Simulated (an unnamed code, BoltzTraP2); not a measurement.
The system is BaCaTe2 (invented, alpha-NaFeO2 type), space group R-3m.

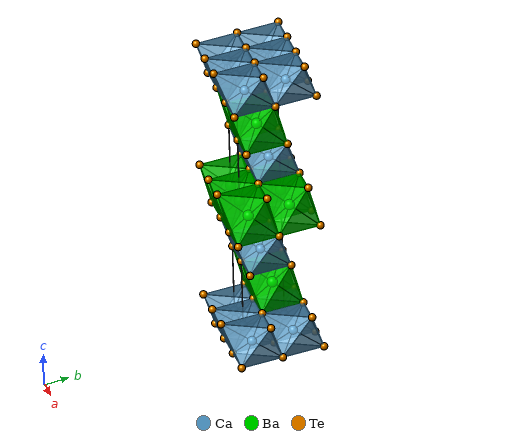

The structure (calcium blue, barium green, tellurium orange). 2×1×1 conventional cells are drawn. Some periodic images of atoms are drawn too.

```yaml
crystal:
  lattice:
    - [2.33799, 1.34984, 7.65058]
    - [-2.33799, 1.34984, 7.65058]
    - [0.00000, -2.69968, 7.65058]
  atoms:
    - { symbol: Ca, position: [0.00000, 0.00000, 0.00000] }
    - { symbol: Ba, position: [0.50000, 0.50000, 0.50000] }
    - { symbol: Te, position: [0.25849, 0.25849, 0.25849] }
    - { symbol: Te, position: [0.74151, 0.74151, 0.74151] }
```

Level of theory: DFT PBEsol, scalar-relativistic, plane waves, PAW, in the unnamed code. Run with cutoff 420 eV, 9×9×9 k-mesh, Gaussian occupations, smearing width 0.01 eV, band mesh 18×18×18. Semilocal functionals usually give gaps that are too small, and light masses that are too light along with them. Spin–orbit coupling is left out, which can shift and split bands of the heavier elements. The structure was built on a prototype and is not known to exist; its stability against other structures was not tested.

Q: Give the electronic bands at this level of theory.

The 52 valence electrons fill 26 bands exactly, which allows a gap. On this path the gap is indirect, 1.29 eV, with the valence top at Γ and the conduction bottom at F. The least direct gap is 2.02 eV.

The electronic bands at the labelled points (eV, zero at the Fermi level of the run; v1 is the highest filled band, c1 the lowest empty one):

```
     point     v4     v3     v2     v1    c1    c2    c3    c4
         Γ  -1.92  -0.75  -0.75  -0.66  2.03  2.19  2.19  2.21
         T  -1.50  -1.50  -1.38  -1.38  2.05  2.37  2.88  2.88
        H2  -2.52  -2.25  -1.69  -1.55  2.12  2.52  3.51  3.72
jump to H0  -2.52  -2.25  -1.69  -1.55  2.12  2.52  3.51  3.72
         L  -2.31  -1.95  -1.59  -1.45  1.68  2.08  3.67  3.91
         Γ  -1.92  -0.75  -0.75  -0.66  2.03  2.19  2.19  2.21
        S0  -2.48  -2.25  -1.77  -1.55  2.14  2.85  3.07  3.92
jump to S2  -2.48  -2.25  -1.77  -1.55  2.14  2.85  3.07  3.92
         F  -1.92  -1.88  -1.53  -1.39  0.63  3.05  3.20  3.54
         Γ  -1.92  -0.75  -0.75  -0.66  2.03  2.19  2.19  2.21
```

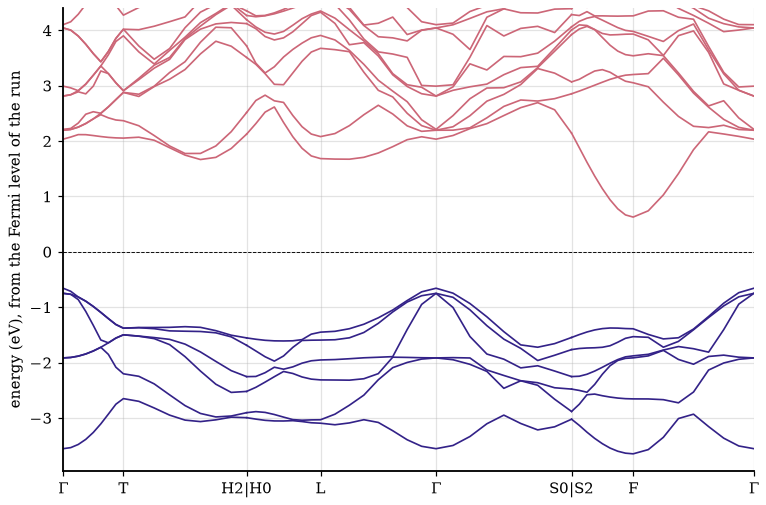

Electronic bands along the path; lines of filled and empty bands in two colours.

Wall times in the study that this comes from, which may hold more runs than are used here (BaCaTe2, 4 atoms), all on 2 threads of Arm Neoverse V2, shared host:

| program | run | level | k-mesh | cutoff | dense mesh | runs | wall time |
| --- | --- | --- | --- | --- | --- | --- | --- |
| unnamed code | SCF | PBEsol | 6×6×6 | 420 eV | – | 1 | 4.2 s |
| unnamed code | cell relaxation | PBEsol | 6×6×6 to 9×9×9 | 420 eV | – | 3 | 22 to 34 s each |
| unnamed code | SCF, dense-mesh levels and bands, from a saved state | PBEsol | 9×9×9 | 420 eV | 18×18×18 | 1 | 60 s |
| unnamed code | SCF and states at listed k-points, from a saved state | PBEsol | 9×9×9 | 420 eV | – | 1 | 20 s |
| BoltzTraP2 | BoltzTraP2 interpolation and integration | PBEsol | – | – | 18×18×18 | 1 | 7.5 s |
| unnamed code | relaxation of atoms and states at listed k-points | PBEsol | 6×6×6 | 420 eV | – | 6 | 13 to 21 s each |
| unnamed code | SCF (altered settings) | PBEsol | 6×6×6 | 420 eV | – | 1 | 6.3 s |
| unnamed code | DFPT phonons | PBEsol | 9×9×9 | 420 eV | – | 1 | 17 min |
| unnamed code | SCF | PBE, spin-orbit | 9×9×9 | 420 eV | – | 1 | 95 s |
| unnamed code | SCF, dense-mesh levels and bands, from a saved state | PBE, spin-orbit | 9×9×9 | 420 eV | 12×12×12 | 1 | 6.2 min |
| unnamed code | SCF and states at listed k-points, from a saved state | PBE, spin-orbit | 9×9×9 | 420 eV | – | 1 | 3.5 min |
| BoltzTraP2 | BoltzTraP2 interpolation and integration | PBE, spin-orbit | – | – | 12×12×12 | 1 | 4.7 s |
| unnamed code | SCF | r2SCAN | 9×9×9 | 500 eV | – | 1 | 22 s |
| unnamed code | SCF, dense-mesh levels and bands, from a saved state | r2SCAN | 9×9×9 | 500 eV | 12×12×12 | 1 | 46 s |
| unnamed code | SCF and states at listed k-points, from a saved state | r2SCAN | 9×9×9 | 500 eV | – | 1 | 33 s |
| BoltzTraP2 | BoltzTraP2 interpolation and integration | r2SCAN | – | – | 12×12×12 | 1 | 3.8 s |

[Launcher and loader lines and one remark on files are left out of these logs.]

[Logs are printed without paths, hosts, clocks, repeated set-up lines and the standing remarks that a program may print on its own settings, such as how far it seeks lower states.]

[Hosts, paths, dates, database ids (printed as entryN), source tags and the programs' standing remarks are cut or masked in the printed files.]
